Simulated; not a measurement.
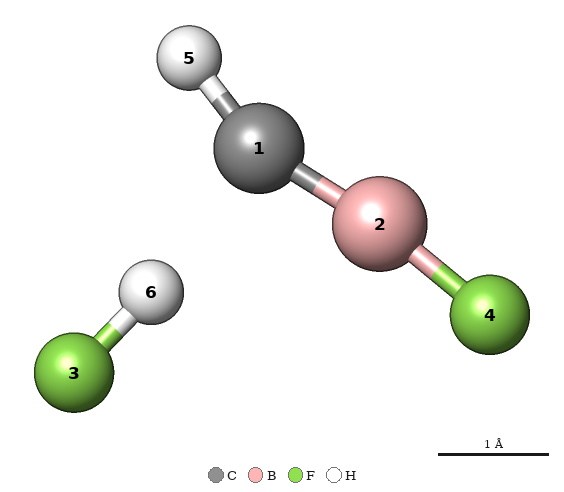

Atoms carry their numbers in the input. The species has charge −1 and is a spin singlet. The computed structure is the end point of a PBE0-D4/def2-TZVPD optimisation. No frequency run is at hand to confirm it as a minimum.

Give the bond lengths.

```csv
bond,length (Å)
C1–B2,1.326
C1–H5,1.070
B2–F4,1.333
F3–H6,1.023
```

A run of the PBE0-D4/def2-TZVPD calculation behind this (6 atoms in its input) took 35 s (wall time) on 2 threads of Arm Neoverse V2. The host was shared, and the program was a development build.
